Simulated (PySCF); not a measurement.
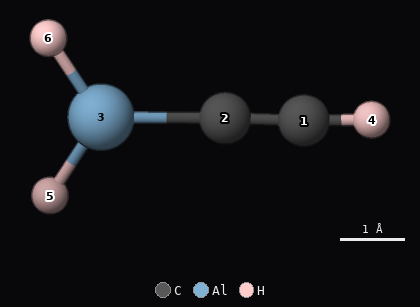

Figure 1. The input geometry (ball-and-stick view, seen at a tilt; atoms are numbered from 1 in the order of the input). Sticks mark near contacts.

**Run report: C$_{2}$H$_{3}$Al, geometry relaxation**

- system: C$_{2}$H$_{3}$Al (ethynylalumane), SMILES C#[C][AlH2]
- method: PBE0-D3(BJ)/def2-SVP geometry optimisation, gas phase (PySCF 2.14.0)

Input file:
```
{"job": {"xc": "PBE0", "basis": "def2-SVP", "d3": "d3bj", "grid": 1, "shake": 0.01, "kind": "geom"}, "charge": 0, "multiplicity": 1}
C      1.886320    -0.250160    -0.119530
C      0.658850    -0.076450    -0.044510
Al    -1.281780     0.153110     0.076620
H      2.944620    -0.354560    -0.197510
H     -2.247710    -1.046320    -0.008910
H     -1.936140     1.544370     0.275480
```

The first line tells a small driver script what to run in PySCF; the rest is the geometry in Å.

Hardware: 1 CPU thread, shared host.

Launch command:
```bash
OMP_NUM_THREADS=1 python <driver script> task.json out
```

Output:
```
step   0  E = -320.01162298  max force = 0.045724
step   1  E = -320.01398791  max force = 0.006130
step   2  E = -320.01418487  max force = 0.004267
step   3  E = -320.01441308  max force = 0.005737
step   4  E = -320.01447973  max force = 0.003382
step   5  E = -320.01457668  max force = 0.001000
step   6  E = -320.01459140  max force = 0.000577
step   7  E = -320.01459668  max force = 0.000402
optimisation converged
```

Trajectory as extended XYZ (Å, eV, eV/Å), 8 frames, from step=0 to step=7:
```
6
Properties=species:S:1:pos:R:3:forces:R:3 step=0 energy=-8707.95980
C     1.8863   -0.2502   -0.1195   -2.3512   0.4351   0.1093
C     0.6589   -0.0765   -0.0445    1.1607  -0.2368  -0.0628
Al   -1.2818    0.1531    0.0766    1.0018  -0.0217  -0.0306
H     2.9446   -0.3546   -0.1975    0.4261  -0.1031  -0.0078
H    -2.2477   -1.0463   -0.0089   -0.2277  -0.6315  -0.0670
H    -1.9361    1.5444    0.2755   -0.0096   0.5580   0.0589
6
Properties=species:S:1:pos:R:3:forces:R:3 step=1 energy=-8708.02416
C     1.8418   -0.1559   -0.1288    0.3152  -0.1785   0.0060
C     0.6263   -0.1895   -0.0212   -0.3063   0.2545  -0.0124
Al   -1.2716    0.0818    0.0883    0.0365  -0.0513   0.0046
H     2.9180   -0.1751   -0.2156   -0.1295   0.0290   0.0033
H    -2.2633   -1.1475   -0.0155    0.0256  -0.0424  -0.0017
H    -1.8271    1.5562    0.2744    0.0584  -0.0113   0.0002
6
Properties=species:S:1:pos:R:3:forces:R:3 step=2 energy=-8708.02952
C     1.8376   -0.1590   -0.1286   -0.0539  -0.1557   0.0310
C     0.6191   -0.1699   -0.0252    0.0722   0.2194  -0.0432
Al   -1.2721    0.0904    0.0840   -0.0589  -0.0844   0.0313
H     2.9101   -0.1909   -0.2131    0.0114   0.0213  -0.0051
H    -2.2389   -1.1604   -0.0144    0.0046  -0.0064  -0.0075
H    -1.8316    1.5598    0.2791    0.0245   0.0059  -0.0065
6
Properties=species:S:1:pos:R:3:forces:R:3 step=3 energy=-8708.03573
C     1.8337   -0.1638   -0.1287   -0.2843  -0.0806   0.0379
C     0.6147   -0.1245   -0.0279    0.2950   0.0955  -0.0273
Al   -1.2750    0.0972    0.0957   -0.0959  -0.0648  -0.0442
H     2.9023   -0.2224   -0.2142    0.1201   0.0074  -0.0109
H    -2.2085   -1.1789   -0.0209   -0.0030   0.0252   0.0220
H    -1.8431    1.5623    0.2777   -0.0320   0.0173   0.0225
6
Properties=species:S:1:pos:R:3:forces:R:3 step=4 energy=-8708.03754
C     1.8320   -0.1710   -0.1282   -0.1739   0.0031   0.0063
C     0.6158   -0.0698   -0.0483    0.1697  -0.0184  -0.0558
Al   -1.2814    0.1100    0.0662    0.0004  -0.0317   0.1210
H     2.8998   -0.2628   -0.2000    0.0907  -0.0051   0.0021
H    -2.1749   -1.1973   -0.0061   -0.0191   0.0407  -0.0376
H    -1.8672    1.5610    0.2981   -0.0677   0.0115  -0.0359
6
Properties=species:S:1:pos:R:3:forces:R:3 step=5 energy=-8708.04018
C     1.8350   -0.1731   -0.1294   -0.0514  -0.0017   0.0039
C     0.6201   -0.0685   -0.0422    0.0470  -0.0069  -0.0083
Al   -1.2800    0.1099    0.0869    0.0390   0.0039  -0.0036
H     2.9041   -0.2663   -0.2065    0.0194  -0.0008   0.0014
H    -2.1745   -1.1932   -0.0159   -0.0181   0.0161   0.0037
H    -1.8806    1.5613    0.2888   -0.0359  -0.0106   0.0029
6
Properties=species:S:1:pos:R:3:forces:R:3 step=6 energy=-8708.04058
C     1.8374   -0.1737   -0.1298   -0.0019  -0.0059   0.0027
C     0.6229   -0.0689   -0.0430   -0.0026   0.0015  -0.0035
Al   -1.2780    0.1103    0.0871    0.0297   0.0087  -0.0061
H     2.9072   -0.2672   -0.2056   -0.0010   0.0006   0.0010
H    -2.1776   -1.1889   -0.0156   -0.0083   0.0024   0.0027
H    -1.8876    1.5583    0.2887   -0.0159  -0.0073   0.0032
6
Properties=species:S:1:pos:R:3:forces:R:3 step=7 energy=-8708.04072
C     1.8388   -0.1752   -0.1299    0.0200  -0.0009   0.0015
C     0.6248   -0.0638   -0.0452   -0.0207   0.0016  -0.0012
Al   -1.2761    0.1131    0.0858    0.0106   0.0047  -0.0018
H     2.9085   -0.2727   -0.2037   -0.0077  -0.0001   0.0004
H    -2.1743   -1.1874   -0.0152   -0.0020  -0.0023   0.0000
H    -1.8975    1.5560    0.2899   -0.0003  -0.0030   0.0011
```

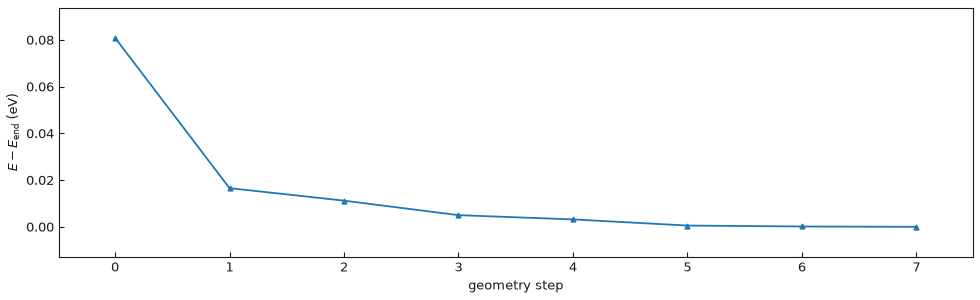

Figure 2. Progress of the relaxation, step by step (steps are counted from 0).

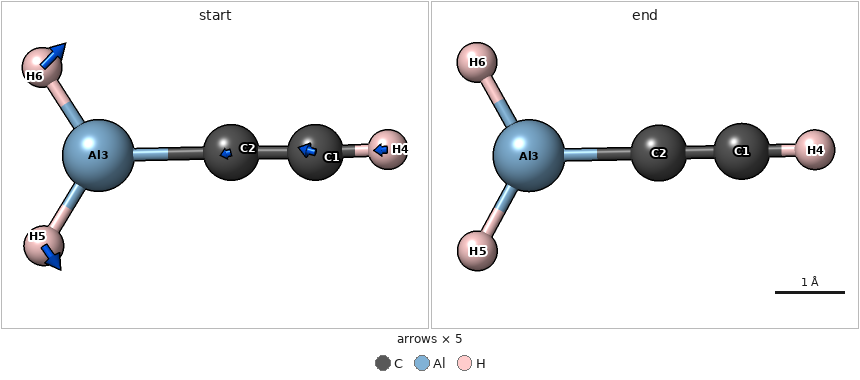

Figure 3. Before (left) and after (right) the relaxation, at one scale (ball-and-stick view, seen on its broad side). The blue arrows give the displacements, magnified 5 times. H6 moves most after the best rigid fit: 0.10 Å. By element the largest moves are H 0.10 Å, C 0.06 Å, Al 0.01 Å. Among the contacts that change: C2–Al3 1.958 → 1.914 Å, Al3–H5 1.542 → 1.584 Å, Al3–H6 1.550 → 1.584 Å, C1–C2 1.242 → 1.222 Å. Among the angles that change: H5–Al3–H6 116.1° → 122.3°, C2–Al3–H5 121.7° → 118.9°, C2–C1–H4 177.5° → 179.9°. The energy falls by 0.081 eV in 7 geometry steps. The largest force component goes from 2.4 to 0.021 eV/Å. (Atoms are counted from 1 in the order of the input.)

Results in brief:

```csv
quantity,value
outcome,converged
total energy,−320.014597 hartree
dipole moment,0.63 D
point group,C2v
wall time,13 s
peak memory,0.29 GiB
```

Hardware: one thread of Arm Neoverse N1. The machine was shared with other jobs.
